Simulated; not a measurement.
# black phosphorene bilayer, AB: dipole of the cell against applied field, fitted and tested on a withheld row

System: black phosphorene bilayer, AB, 8 P in the cell. Cell as run: a = 3.995, b = 3.314, c = 25.118 Å, angles 90.0, 90.0, 90.0°, 8 atoms. From the study “Black phosphorene bilayer (AB) in a perpendicular field”.

Method: plane-wave DFT, PBEsol-D3(BJ), built-in PAW; response to a field along the normal, atoms held. There is no gap over 0.03 eV, with or without the field.

Computed values, one withheld:

| applied field (V/Å) | dipole of the cell (e·Å) |
| --- | --- |
| -0.3 | -0.2119 |
| -0.1 | -0.0706 |
| 0 | 0.0000 |
| 0.1 | ? |
| 0.5 | 0.3535 |

**Question.** Fit the rows given and predict the dipole of the cell at applied field = 0.1 V/Å.

**Law.** In a weak field the induced dipole is proportional to the field, so the points should lie on a straight line whose intercept is the permanent dipole. In symbols, p = c0 + c1 F, with dipole of the cell in e·Å.

**Fit.** Least squares on 4 rows: the means are 0.025 for F and 0.01775 for the value; the sums about the means are Sxx = 0.3475 and Sxy = 0.245605. So c1 = Sxy/Sxx = 0.706777 and c0 = 0.01775 − c1 × 0.025 = 8.0576e-5.

| applied field (V/Å) | computed | fit | computed − fit |
| --- | --- | --- | --- |
| -0.3 | -0.2119 | -0.21195 | 0.00005 |
| -0.1 | -0.0706 | -0.07060 | 0.00000 |
| 0 | 0.0000 | 0.00008 | -0.00008 |
| 0.5 | 0.3535 | 0.35347 | 0.00003 |

The slope, 0.707 e Å²/V, is the response of the cell; times 14.40 eV Å it is a polarisability volume α of 10.2 Å³. Over the cell's area of 13.24 Å², 4πα/A = 9.66 Å, which in a slab model is d (1 − 1/ε).

**Prediction.** At applied field = 0.1 V/Å the law predicts 0.07076 e·Å. The computed value is 0.0706 e·Å, 0.00016 below the prediction. The row lies between fitted rows, so this is an interpolation. The miss is 3.1 times the rms residual of the fit, 0.00005.

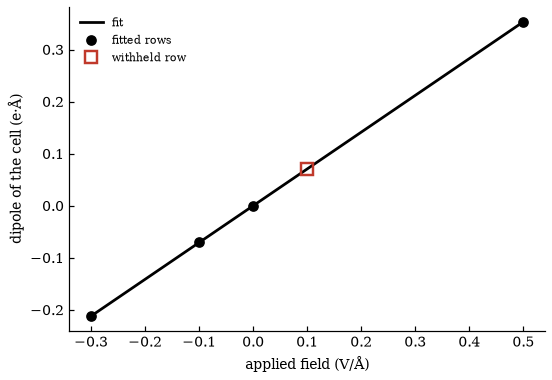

The rows, the fitted law and the withheld row.

Wall times in the study that this comes from, which may hold more runs than are used here (PBEsol-D3(BJ), P, 8 atoms, k-mesh 10×14×1, cutoff 420 eV), all on 2 threads of Intel Xeon Platinum 8375C at 2.90GHz (Ice Lake), shared host:

| run | runs | wall time |
| --- | --- | --- |
| SCF, bands and DOS | 2 | 1.8 to 2.1 min each |
| SCF and bands | 3 | 49 to 58 s each |

[Hosts, paths, dates, database ids (printed as entryN), source tags and the programs' standing remarks are cut or masked in the printed files.]

[Maps of the electrostatic potential energy from the program leave out the sawtooth potential of an applied field or a dipole correction, so their vacuum need not be flat; planar profiles and work functions include it.]
